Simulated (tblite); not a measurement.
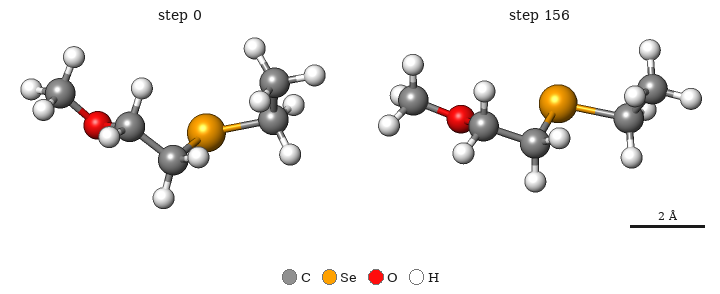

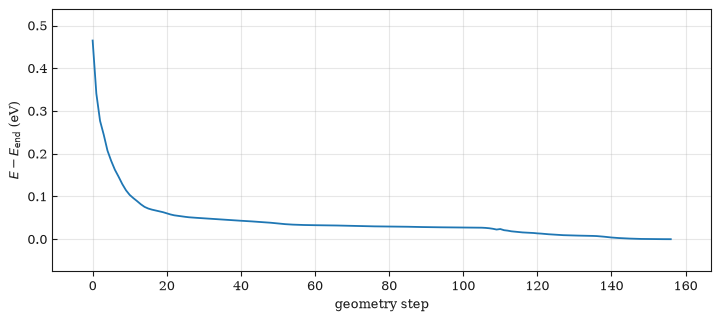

First and last geometry of a relaxation of C5H12OSe, with the history of the run. Style: ball-and-stick. Shown face on.

Computed with GFN2-xTB geometry optimisation, gas phase in tblite 0.8.0. 

Q: Read the history and describe the run.

A: It converged. After 156 geometry steps the energy has fallen by 0.465 eV. An H atom moves most after the best rigid fit: 0.96 Å. Largest moves by element: H 0.96 Å, Se 0.88 Å, C 0.52 Å, O 0.24 Å. Some distances before and after: O–Se 3.068 → 2.753 Å, C–H 1.120 → 1.089 Å, C–Se 1.962 → 1.981 Å, C–O 1.417 → 1.402 Å. Bond angles that change, for instance: C–O–C 103.8° → 114.1°, C–Se–C 104.4° → 96.6°, C–C–O 112.6° → 105.9°. Among other motions, groups turn about C–Se by about 35°.

| step | E − E(0), eV |
| --- | --- |
| 0 | 0.0000 |
| 1 | -0.1242 |
| 2 | -0.1880 |
| 3 | -0.2207 |
| 4 | -0.2575 |
| 5 | -0.2816 |
| 6 | -0.3024 |
| 7 | -0.3187 |
| 8 | -0.3359 |
| 9 | -0.3505 |
| 10 | -0.3613 |
| 18 | -0.3997 |
| 25 | -0.4126 |
| 33 | -0.4177 |
| 41 | -0.4223 |
| 48 | -0.4264 |
| 56 | -0.4315 |
| 64 | -0.4326 |
| 71 | -0.4343 |
| 79 | -0.4351 |
| 87 | -0.4363 |
| 95 | -0.4372 |
| 102 | -0.4376 |
| 110 | -0.4412 |
| 118 | -0.4499 |
| 125 | -0.4545 |
| 133 | -0.4569 |
| 141 | -0.4617 |
| 148 | -0.4644 |
| 156 | -0.4650 |

The GFN2-xTB geometry optimisation behind this (19 atoms in its input) took 1.1 s (wall time) on one thread of Arm Neoverse V1, with a peak memory of 0.18 GiB. The host was shared, so the time is rough.
